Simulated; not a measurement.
**AsP (honeycomb bilayer): the gap up the ladder of methods**

Aim: the gap of AsP (honeycomb bilayer) at several levels of theory on one structure, with the time that each takes.

Method: density functionals, hybrids and G0W0, plane waves, PAW.

## 1. Set-up

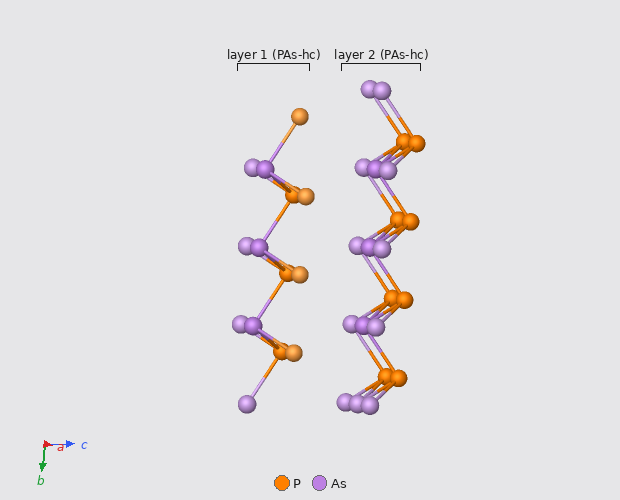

The cell as given, from the side, with the c axis across the page (phosphorus orange, arsenic purple). 1×3×1 cells are drawn. Some periodic images of atoms are drawn too.

The cell holds 4 atoms: 2 P and 2 As. Cell: a = 3.439 Å, b = 3.439 Å, c = 34.200 Å, α = 90.0°, β = 90.0°, γ = 120.0°. Regions: layer 1 (PAs-hc), 2 atoms (1 P and 1 As); layer 2 (PAs-hc), 2 atoms (1 P and 1 As). Vacuum lies along c.

The structure was relaxed with PBE-D3(BJ). At the settings of the band run the largest force is still 0.11 eV/Å. The runs that relaxed it are not among those shown. The default PAW set here is soft_2. Its files were made with PBE. The Coulomb interaction is cut off across the vacuum.

## 2. PBE on the 6×6×1 mesh

Levels along a band path and on the mesh show where this functional puts the band edges.

This step: DFT, PBE, plane waves, PAW.

File input.yaml:

```yaml
crystal:
  lattice:
    - [3.4392873884, 0.0, 0.0]
    - [-1.7196436942, 2.9785102493, 0.0]
    - [0.0, 0.0, 34.2]
  atoms:
    - { symbol: P, position: [0.3333333333, 0.6666666667, 0.4578310758] }
    - { symbol: As, position: [0.6666666667, 0.3333333333, 0.4192374731] }
    - { symbol: P, position: [0.0, 0.0, 0.5807625269] }
    - { symbol: As, position: [0.6666666667, 0.3333333333, 0.5422908274] }
  periodic: [true, true, false]
kpoints:
  mp_grid: { grid: [6, 6, 1] }
  band_path:
    path:
      - [0, 0, 0]
      - [0.5, 0, 0]
      - [0.3333333333333, 0.3333333333333, 0]
      - [0, 0, 0]
    npoints: 10
hamiltonian:
  xc: pbe
scf:
  occupations: { method: fermi_dirac, width: 0.02 }
  n_extra_bands: 5
output:
  eigenvalues: true
  forces: true
  stress: true
  write_density: true
  write_potential: true
  elf: true
  volumetric_format: npy
```

Launch:

```bash
> dft run input.yaml --threads 4 --pin off --max-ram 17510MiB --backend cpu --events-out ev --progress --plain --runs-dir out
```

Numbers of over 12 decimals in the logs are rounded to 6 here.

The program printed:

```text
scf.n_extra_bands = 5 over 20 filled bands (N_el = 40.0): the run solves 25 bands
Engine: dft, aarch64-unknown-linux-gnu
Pseudopotentials: kind: paw
Pseudopotential: P, paw, valence charge 5, recommended cutoff 420 eV (normal), P.paw
Pseudopotential: As, paw, valence charge 15, recommended cutoff 420 eV (normal), As.paw
Functional definition: PBE
  parameter kappa = 0.804
  parameter beta = 0.066725
  exchange = pbe_x(kappa = kappa, mu = beta*pi^2/3)
  correlation = pbe_c(beta = beta)
Crystal: 4 atoms, lattice volume = 350.343 Å³
Basis set: ecut = 420 eV, 6823 PW (Γ), exchange–correlation on 48×48×480 points (8 copies of the dense FFT grid, shifted against one another)
Bands: 25, of which v1, the nominal top of the filled ones, is band 20 counted from 1 (19 counted from 0)
Symmetry: 6 space group operations
Space group: P3m1 (ITA 156), of the structure as read, at distance tolerance 7.0e-5 Å
k-points: 7 of 36 (time reversal used)
Non-local potential: P, projectors of the file, l = 0: 2, l = 1: 2, l = 2: 2
Non-local potential: As, projectors of the file, l = 0: 2, l = 1: 2, l = 2: 3, l = 3: 1
PAW form: soft (Blöchl's): semilocal exchange-correlation on the pseudo side does not see the compensation charge
PAW one-centre angular grid: P, 110 points (default); XC on 64 Gauss nodes
PAW one-centre angular grid: As, 590 points (default); XC on 64 Gauss nodes
Initial density: superposition of atomic densities (neutral atoms: chi_scale 0, normalization atom), corrected by the library's trained network
Initial wavefunctions: pseudopotential atomic-orbital guess
Functional: x = pbe(κ = 0.804, μ = 0.219515), c = pbe(β = 0.066725)
SCF iter   1: F=—  HF=-11223.326778 eV  |F-HF|=—  |Δ(HF+E_count)|=         —  Δρ=1.43e-3  dr2=1.94e-1  ethr=1.77e-3  ⟨swp⟩=12.1  Hψ=1203  notcnv=0
preconditioner: auto → Resta (q_TF=auto, 1.900 Å⁻¹)  ε∞=2.0  [insulator: Δε(μ)=0.776 eV  Ē_g=8.831 eV  σ=0.020 eV  W_gap=1.00  n_scr=20 (ndim 8)  ℏωp=8.9 eV  f_vac=0.723  D(μ)=0.00/eV (n_scr^D=0)  ε∞_Penn≈2.0  vacuum switching on, ρ_ref=5.7e-3 e/Å³]
SCF iter   2: F=—  HF=-11223.359132 eV  |F-HF|=—  |Δ(HF+E_count)|=   3.24e-2  Δρ=3.26e-3  dr2=6.03e-1  ethr=4.86e-4  ⟨swp⟩=4.0  Hψ=344  notcnv=0  defer=6  recentre
SCF iter   3: F=—  HF=-11223.308836 eV  |F-HF|=—  |Δ(HF+E_count)|=   5.03e-2  Δρ=7.11e-4  dr2=1.43e-2  ethr=4.86e-4  ⟨swp⟩=3.6  Hψ=328  notcnv=0  defer=5
SCF iter   4: F=—  HF=-11223.307150 eV  |F-HF|=—  |Δ(HF+E_count)|=   1.69e-3  Δρ=3.19e-4  dr2=1.86e-3  ethr=3.57e-5  ⟨swp⟩=3.0  Hψ=335  notcnv=0  defer=5
SCF iter   5: F=—  HF=-11223.307119 eV  |F-HF|=—  |Δ(HF+E_count)|=   3.10e-5  Δρ=2.08e-4  dr2=2.14e-4  ethr=4.65e-6  ⟨swp⟩=2.4  Hψ=217  notcnv=0  defer=5
SCF iter   6: F=—  HF=-11223.307193 eV  |F-HF|=—  |Δ(HF+E_count)|=   7.40e-5  Δρ=8.78e-5  dr2=4.48e-5  ethr=5.34e-7  ⟨swp⟩=2.3  Hψ=245  notcnv=0  defer=5
SCF iter   7: F=—  HF=-11223.307195 eV  |F-HF|=—  |Δ(HF+E_count)|=   2.37e-6  Δρ=2.62e-5  dr2=3.52e-6  ethr=1.12e-7  ⟨swp⟩=2.6  Hψ=254  notcnv=0  defer=4
SCF iter   8: F=—  HF=-11223.307197 eV  |F-HF|=—  |Δ(HF+E_count)|=   1.70e-6  Δρ=6.53e-6  dr2=2.52e-7  ethr=8.79e-9  ⟨swp⟩=2.3  Hψ=249  notcnv=0  defer=4
SCF iter   9: F=-11223.307197 eV  HF=-11223.307197 eV  |F-HF|=2.30e-9  |Δ(HF+E_count)|=   2.81e-7  Δρ=1.28e-6  dr2=8.39e-9  ethr=2.50e-10  ⟨swp⟩=19.4  Hψ=1789  notcnv=0
SCF 1 converged in 9 iterations: F = -11223.307197 eV  dr2 = 8.39e-9
[...]
NSCF: frozen V_eff on 31 k-points
SCF converged after 9 iterations
Free energy (F): -11223.307197 eV
Harris-Foulkes:  -11223.307197 eV  (|F-HF|=2.30e-9)
Internal energy: -11223.307197 eV  (E = F + TS)
E sigma→0 (E₀):  -11223.307197 eV
Entropy (-TS):   -0.000000 eV (-0.000 meV/atom)
Fermi energy:    -4.657209 eV
--- Per-component energies (eV) ---
  E_band       = -1035.025938
  E_kinetic    = 343.119126
  E_local      = -88706.561959  (includes V_loc(G=0)·N_el)
  E_nonlocal   = -1272.737072
  E_hartree    = 44214.348436
  E_xc         = -279.805486
  E_vxc        = -277.709735  (∫ρ·V_xc dr)
  E_paw        = -4808.335988  (= ΣΔE_a)
  E_vpaw       = 450.157787  (= ΣTr[D̂ρ^β])
  E_aug_tail   = 0.000023  (compensation charges beyond the density's cutoff)
  E_ewald      = 39286.665723
  E_smearing   = -0.000000  (= −TS)
  E_closure    = 0.000000  (closes the sum)
  Σ components = -11223.307197   (vs F -11223.307197, Δ=0.00e0)
--- Forces (eV/Å), atoms counted from 1 ---
  atom   1  P      0.00000000     0.00000000    -0.09950484
  atom   2  As     0.00000000     0.00000000    -0.06627169
  atom   3  P      0.00000000     0.00000000     0.05742943
  atom   4  As     0.00000000    -0.00000000     0.10833626
  max |Σ_I F_I| component: 1.08e-5 eV/Å
--- 2D stress c σ (N/m, compression-positive) ---
        2.077651      -0.000000       0.000000
       -0.000000       2.077651       0.000000
        0.000000       0.000000       0.000000
  P = ½ c Tr σ = 2.0777 N/m
--- Band table (eV; the first three rows and the last of 7) ---
  k-point 0: bands = [... 16 lower, -6.0266, -5.5687, -5.5687, -5.0050, -3.1584, -2.4599 (-2.4599°), -2.2656, -2.2656, ... 1 higher]
  k-point 1: bands = [... 16 lower, -6.7523, -6.7284, -6.2849, -4.9852, -3.3656, -2.8265, -1.5612 (-1.5612°), -1.1307, ... 1 higher]
  k-point 2: bands = [... 16 lower, -7.6932, -7.2209, -6.7191, -6.0375, -4.3304, -3.3407, -1.9447, -1.2716, ... 1 higher]
  k-point 6: bands = [... 16 lower, -8.2842, -7.9949, -7.4235, -7.2136, -4.0472, -3.4201, -1.3420, -0.8642, ... 1 higher]
  ° read free of the cell's end (the report's vacuum.weakly_bound_levels)
```

It took 3.6 s on 4 threads of Arm Neoverse V2, shared host; peak memory 0.62 GiB; 14 s of CPU time.

This step gave:

```
filled bands                    : 20
gap                             : 0.5473 eV
valence top at                  : k = (0.067, 0.067, 0.000)
conduction bottom at            : k = (0.350, 0.000, 0.000)
least direct gap                : 1.459 eV
cell height                     : 34.2 Å
thickness between outer atoms   : 5.524 Å
ionisation potential (top face) : 5.373 eV
electron affinity (top face)    : 4.826 eV
```

Over mesh and path the gap is 0.547 eV, from k = (0.067, 0.067, 0.000) to k = (0.350, 0.000, 0.000). The least direct gap found is 1.459 eV, at k = (0.250, 0.000, 0.000).

## 3. PBE+SOC on the 6×6×1 mesh

This run has two-component orbitals with spin-orbit coupling.

This step: DFT, PBE with spin-orbit coupling, plane waves, PAW.

input.yaml, the sections that differ from step 2:

```yaml
kpoints:
  mp_grid: { grid: [6, 6, 1] }
  band_path:
    path:
      - [0.0, 0.0, 0.0]
      - [0.5, 0.0, 0.0]
      - [0.3333333333, 0.3333333333, 0.0]
      - [0.0666666667, 0.0666666667, 0.0]
      - [0.35, 0.0, 0.0]
      - [0.25, 0.0, 0.0]
    npoints: 1
scf:
  occupations: { method: fermi_dirac, width: 0.02 }
  n_extra_bands: 10
magnetization:
  noncollinear: true
  spin_orbit: true
# crystal, hamiltonian, output: as in step 2
```

The program printed:

```text
[...]
non-collinear run that drives no moment, with spin-orbit: no starting moment large enough to seed its density (crystal.atoms[].spin), no starting occupations that ask for one, no magnetisation constraint and no magnetic field, so the semilocal B_xc is pinned to zero
Crystal: 4 atoms, lattice volume = 350.343 Å³
Basis set: ecut = 420 eV, 6823 PW (Γ), exchange–correlation on 48×48×480 points (8 copies of the dense FFT grid, shifted against one another)
Bands: 50, of which v1, the nominal top of the filled ones, is band 40 counted from 1 (39 counted from 0)
Symmetry: 6 space group operations + 6 with time reversal
[...]
k-points: 7 of 36 (time reversal used)
Projection manifold: j_resolved (fully-relativistic pseudo-atomic orbitals)
[...]
atom   2  As     0.00000000     0.00000000    -0.06635340
  atom   3  P      0.00000000     0.00000000     0.05758158
  atom   4  As     0.00000000    -0.00000000     0.10817150
  max |Σ_I F_I| component: 2.77e-5 eV/Å
--- 2D stress c σ (N/m, compression-positive) ---
        2.082429      -0.000000       0.000000
       -0.000000       2.082429       0.000000
        0.000000       0.000000       0.000000
  P = ½ c Tr σ = 2.0824 N/m
--- Band table (eV; the first three rows and the last of 7) ---
  k-point 0: bands = [... 36 lower, -5.4999, -5.4999, -4.9969, -4.9969, -3.1609, -3.1609, -2.4694 (-2.4694°), -2.4694 (-2.4694°), ... 6 higher]
  k-point 1: bands = [... 36 lower, -6.2876, -6.2855, -5.0025, -4.9660, -3.3795, -3.3524, -2.8435, -2.8146, ... 6 higher]
  k-point 2: bands = [... 36 lower, -6.7349, -6.6969, -6.0626, -6.0103, -4.3482, -4.3109, -3.3609, -3.3224, ... 6 higher]
  k-point 6: bands = [... 36 lower, -7.4575, -7.3950, -7.2128, -7.2102, -4.0740, -4.0187, -3.4523, -3.3893, ... 6 higher]
  ° read free of the cell's end (the report's vacuum.weakly_bound_levels)
[key lines of the parts left out:]
SCF converged after 10 iterations
Magnetization: |M| = 0.0000 μB,  M = (+0.0000, +0.0000, +0.0000) μB
Free energy (F): -11223.567133 eV
Fermi energy:    -4.656467 eV
```

It took 16 s on 4 threads; peak memory 1.6 GiB; 61 s of CPU time.

This step gave:

```
gap                             : 0.5183 eV
valence top at                  : k = (0.067, 0.067, 0.000)
conduction bottom at            : k = (0.350, 0.000, 0.000)
least direct gap                : 1.420 eV
cell height                     : 34.2 Å
thickness between outer atoms   : 5.524 Å
ionisation potential (top face) : 5.361 eV
electron affinity (top face)    : 4.843 eV
```

Over mesh and listed points the gap is 0.518 eV, from k = (0.067, 0.067, 0.000) to k = (0.350, 0.000, 0.000). The least direct gap found is 1.420 eV, at k = (0.250, 0.000, 0.000). PBE+SOC against PBE: 0.518 − 0.547 = −0.029 eV, with the same mesh, set of files (read in its fully relativistic form for the spin-orbit run) and cutoff, and both edges at the same k points. The spin-orbit run sees mesh and listed points alone, so its gap is an upper bound: the coupling can move an edge off these points, the more so as this crystal has no centre of inversion, and the change over the zone, its sign included where it is small, is not known. The program's warnings for this run: xc potential rough in thin density.

## 4. HSE06 on the 6×6×1 mesh

HSE06 mixes in a quarter of exact exchange at short range.

This step: DFT, HSE06, plane waves, PAW.

input.yaml: that of step 3 with these lines changed.

```diff
@@ -23,16 +23,7 @@
 hamiltonian:
-  xc: pbe
+  xc: hse06
 scf:
-  occupations: { method: fermi_dirac, width: 0.02 }
-  n_extra_bands: 10
-magnetization:
-  noncollinear: true
-  spin_orbit: true
+  occupations: { method: fixed }
+  n_extra_bands: 5
 output:
   eigenvalues: true
-  forces: true
-  stress: true
-  write_density: true
-  write_potential: true
-  elf: true
-  volumetric_format: npy
```

The program printed:

```text
[...]
davidson cushion auto → on  (no smearing: the cushion is to keep the highest requested band from converging to the state above it; pin scf.eigensolver.cushion to override)
Crystal: 4 atoms, lattice volume = 350.343 Å³
Basis set: ecut = 420 eV, 6823 PW (Γ)
Bands: 25, of which v1, the nominal top of the filled ones, is band 20 counted from 1 (19 counted from 0)
Symmetry: 6 space group operations
[...]
k-points: 7 of 36 (time reversal used)
[...]
k-point 0: bands = [... 16 lower, -6.5228, -6.0308, -6.0308, -5.3728, -2.7634, -2.0477, -1.8982, -1.8982, ... 1 higher]
  k-point 1: bands = [... 16 lower, -7.3271, -7.3096, -6.8067, -5.3882, -3.0916, -2.5202, -1.1208, -0.7429, ... 1 higher]
  k-point 2: bands = [... 16 lower, -8.3534, -7.8446, -7.2949, -6.5347, -4.1502, -3.1112, -1.6302, -0.8839, ... 1 higher]
  k-point 6: bands = [... 16 lower, -9.0149, -8.7288, -8.1193, -7.8331, -3.8848, -3.1988, -0.9171, -0.4339, ... 1 higher]
  the weakly bound empty levels are not read free of the cell's end (exact_exchange)
[key lines of the parts left out:]
Free energy (F): -11226.406736 eV
Fermi energy:    -5.372769 eV
```

Run time: 95 s. Hardware: 4 threads; peak memory 4.6 GiB; 6 min of CPU time.

This step gave:

* gap: 1.114 eV
* valence top at: k = (0.067, 0.067, 0.000)
* conduction bottom at: k = (0.350, 0.000, 0.000)
* least direct gap: 2.102 eV
* ionisation potential (top face): 5.777 eV
* electron affinity (top face): 4.663 eV
* exact-exchange fraction: 0.25

Over mesh and listed points the gap is 1.114 eV, from k = (0.067, 0.067, 0.000) to k = (0.350, 0.000, 0.000). The least direct gap found is 2.102 eV, at k = (0.250, 0.000, 0.000). On the 6×6×1 mesh alone the same run gives 1.223 eV, so that mesh misses an edge of HSE06: 1.223 − 1.114 = +0.109 eV. HSE06 against PBE: 1.114 − 0.547 = +0.567 eV, with the same mesh, files and cutoff, and both edges at the same k points. The program's warnings for this run: metallic iterate.

## 5. G0W0@PBE, 6×6×1 mesh, 516 empty bands, screening to 75 eV

G0W0 replaces the xc potential by a self-energy built once from the orbitals of the start. Levels are corrected in the window of bands that the input names, at points of the mesh.

This step: G0W0 on PBE, plane waves, PAW.

File input.yaml:

```yaml
crystal:
  lattice:
    - [3.4392873884, 0.0, 0.0]
    - [-1.7196436942, 2.9785102493, 0.0]
    - [0.0, 0.0, 34.2]
  atoms:
    - { symbol: P, position: [0.3333333333, 0.6666666667, 0.4578310758] }
    - { symbol: As, position: [0.6666666667, 0.3333333333, 0.4192374731] }
    - { symbol: P, position: [0.0, 0.0, 0.5807625269] }
    - { symbol: As, position: [0.6666666667, 0.3333333333, 0.5422908274] }
  periodic: [true, true, false]
kpoints:
  mp_grid: { grid: [6, 6, 1] }
hamiltonian:
  xc: pbe
scf:
  occupations: { method: fixed }
  convergence: { dr2_threshold: 1.0e-10 }
gw:
  n_empty_bands: 516
  ecut_chi: 75.0
  qp_bands: [v2, c2]
  qp_kpoints: band_edges
  screening: { model: contour_deformation }
```

The program printed:

```text
[...]
Crystal: 4 atoms, lattice volume = 350.343 Å³
Basis set: ecut = 420 eV, 6823 PW (Γ)
Bands: 24, of which v1, the nominal top of the filled ones, is band 20 counted from 1 (19 counted from 0)
Symmetry: 6 space group operations
[...]
k-points: 7 of 36 (time reversal used)
[...]
1    22     -2.8266    -8.9655    -3.7513   -13.1732  0.7357    -2.3685    -2.3702  root
[...]
6    19     -7.4236   -15.8244     2.2170   -13.1356  0.6876    -7.9012    -7.8952  root
     6    20     -7.2137   -16.1104     1.8435   -13.8143  0.7114    -7.6706    -7.6662  root
     6    21     -4.0472    -7.5513    -3.3784   -11.2215  0.7458    -3.7534    -3.7555  root
     6    22     -3.4201    -7.7292    -3.4896   -11.5493  0.7447    -3.0872    -3.0897  root
[key lines of the parts left out:]
SCF converged after 14 iterations
Free energy (F): -11223.307214 eV
Fermi energy:    -4.985265 eV
```

Elapsed: 5.3 min, on 4 threads; peak memory 5.6 GiB.

Numbers from this step:

| Quantity | Value |
| --- | --- |
| bands summed | 536 |
| plane waves in the screening matrix | 559 |
| G0W0 gap over the corrected points | 1.420 eV |
| k of the valence top | 0, 0.1667, 0 |
| k of the conduction bottom | 0, 0.3333, 0 |
| starting gap on the mesh | 0.6548 eV |
| Z at the valence top | 0.7335 |
| Z at the conduction bottom | 0.7519 |
| least direct G0W0 gap over the corrected points | 2.485 eV |

Over 6 of 7 irreducible mesh points the G0W0 gap is 1.420 eV, from k = (0.000, 0.167, 0.000) to k = (0.000, 0.333, 0.000). The PBE gap of this run on the mesh is 0.655 eV. The two states that bound the G0W0 gap lie that far apart at the start, so the correction of the gap is 1.420 − 0.655 = +0.765 eV.

(Continued in part 2 of 2.)

[Paths, hosts, dates, memory and timing lines, banners, echoed tables and standing remarks are left out of the program output.]

[Logs are printed without paths, hosts, clocks, repeated set-up lines and the standing remarks that a program may print on its own settings, such as how far it seeks lower states.]

[Runs of the session that timed out or met a known fault of the program may be left out.]

[Cells called generated may have been cut or substituted from an entry of the Crystallography Open Database or the Materials Project.]

[Hosts, paths, dates, database ids (printed as entryN), source tags and the programs' standing remarks are cut or masked in the printed files.]
